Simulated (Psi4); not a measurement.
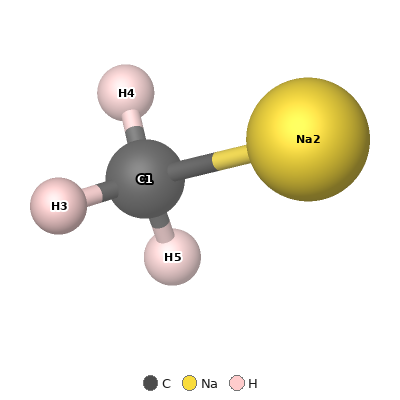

Geometry used (CH₃Na, SMILES [CH3][Na], singlet).

Unscaled harmonic wavenumbers and double-harmonic intensities, PBE/6-31G(d), Psi4 1.11, at a geometry relaxed at this level, isolated molecule. Modes within 2 cm⁻¹ of each other count as one line, with their intensities summed. Lorentzian lines of 30 cm⁻¹ full width. Close modes add up in the curve.

Q: Which lines are the most intense, and is the structure a minimum?

A: The most intense lines lie at 471.1 cm⁻¹ (345.1 km/mol), 978.2 cm⁻¹ (238.8 km/mol) and 2969.9 cm⁻¹ (63.3 km/mol). It has no imaginary mode, so it is a minimum.

| cm⁻¹ | km/mol |
| --- | --- |
| 384.0 | 3.8 |
| 471.1 (×2) | 345.1 |
| 978.2 | 238.8 |
| 1435.5 (×2) | 11.5 |
| 2969.9 | 63.3 |
| 3070.5 (×2) | 37.6 |

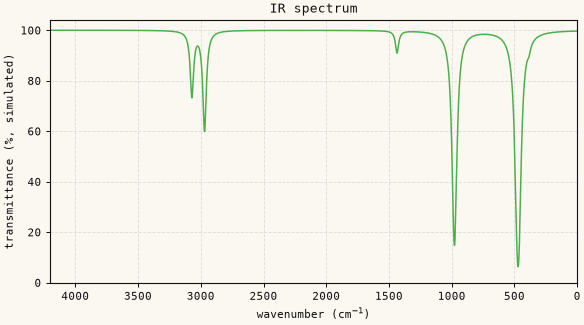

Note: double-zeta basis.

The Psi4 run behind this (5 atoms in its input) needed 94 s of wall time on one thread of AMD EPYC 7R43 (Zen 3). The command was `psi4 -n 1 calc.dat calc.out`. The host was shared with other jobs, which can slow a run.
